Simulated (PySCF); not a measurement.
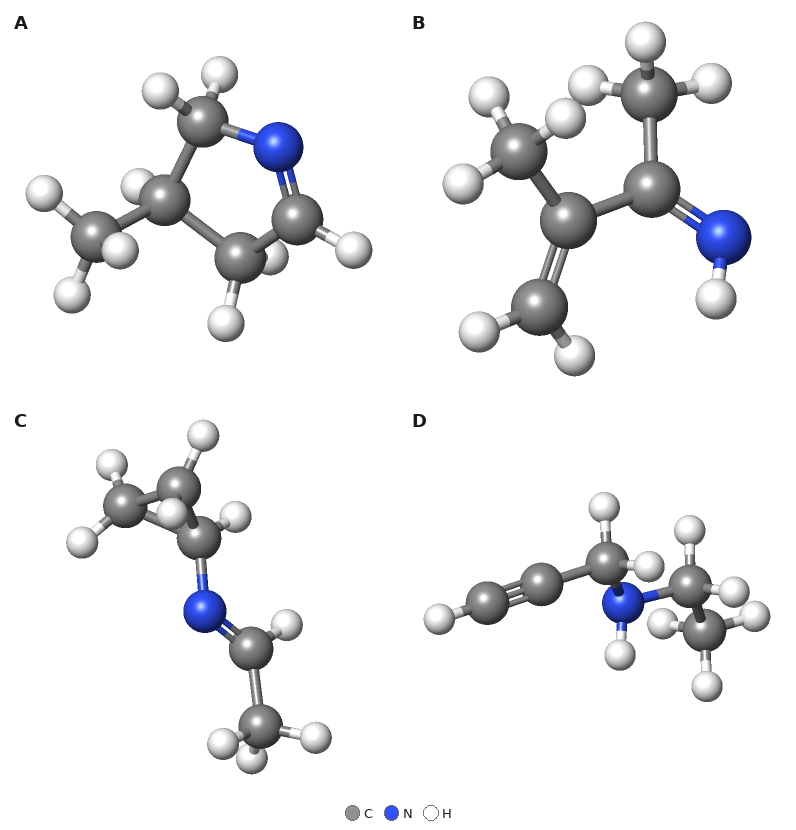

(Drawn from a calculation with PySCF.)

```xyz
15
charge 0, multiplicity 1
C     3.4169    0.6398   -0.7961
C     2.3982    0.0674   -0.4800
C     1.1708   -0.6062   -0.0672
N     0.0079    0.2412   -0.2007
C    -1.2098   -0.3703    0.2779
C    -2.3878    0.5729    0.1395
H     4.3202    1.1432   -1.0864
H     1.3201   -0.9964    0.9669
H     1.0291   -1.5021   -0.6993
H     0.1722    1.1264    0.2745
H    -1.3924   -1.2803   -0.3214
H    -1.1307   -0.7196    1.3339
H    -2.2464    1.4770    0.7543
H    -2.5045    0.8929   -0.9064
H    -3.3214    0.0930    0.4678
```

Which picture belongs to the input above?

Answer. D. The file holds C5H9N, `C#CCNCC`.

Time and hardware: 4 timed runs behind this (inputs of 15 atoms) needed 21 to 59 s of wall time each, on one thread (processor not recorded).
